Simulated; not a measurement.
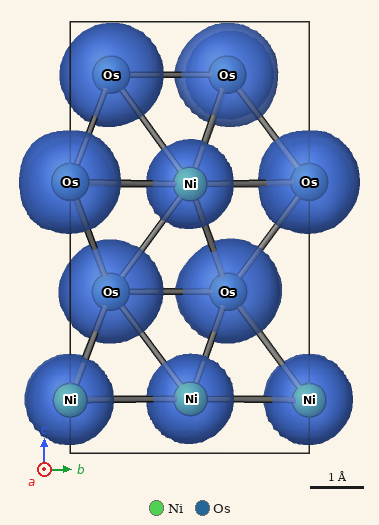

Figure. NiOs. Isosurface of the valence charge density (pseudo) at 0.8 e/Å³ (blue), seen along the a axis. Sticks mark near contacts.

Space group P3m1; a generated structure, not necessarily the stable one; the program warned that a starting moment wasn't kept; spin-polarised, but the moments vanished.

These are results of DFT r2SCAN, scalar-relativistic, plane waves, PAW, not measurements.

The density is the valence pseudo-density of a PAW calculation; it isn't the true density close to the nuclei.

### Which contacts does the surface bridge?

At this value the density breaks into separate islands; it holds about 80 % of the electrons treated as valence (semicore included). It bridges none of the near contacts. It is pinched off along the sampled Ni–Os (2.54 Å), Ni–Ni (2.55 Å), Os–Os (2.57 Å) and Ni–Os (2.58 Å) contacts. On the grid the lowest density along these lines, outside the cores, is 0.43 e/Å³ (Ni–Os, 2.54 Å), 0.28 e/Å³ (Ni–Ni, 2.55 Å), 0.6 e/Å³ (Os–Os, 2.57 Å) and 0.4 e/Å³ (Ni–Os, 2.58 Å).

### Metal or insulator at this level of theory?

It is metallic or semimetallic at this level of theory: no gap opens.

Run time: the r2SCAN single point behind this (16 atoms in its input) took 14 min of wall time on 4 threads of Intel Xeon 6975P-C (Granite Rapids), with a peak memory of 4.2 GiB. Launch command: `dft run input.yaml --threads 4 --pin off --max-ram 9216MiB --backend cpu --events-out ev --progress --plain --runs-dir out`. The host was shared, so the time is rough. The program was a development build.
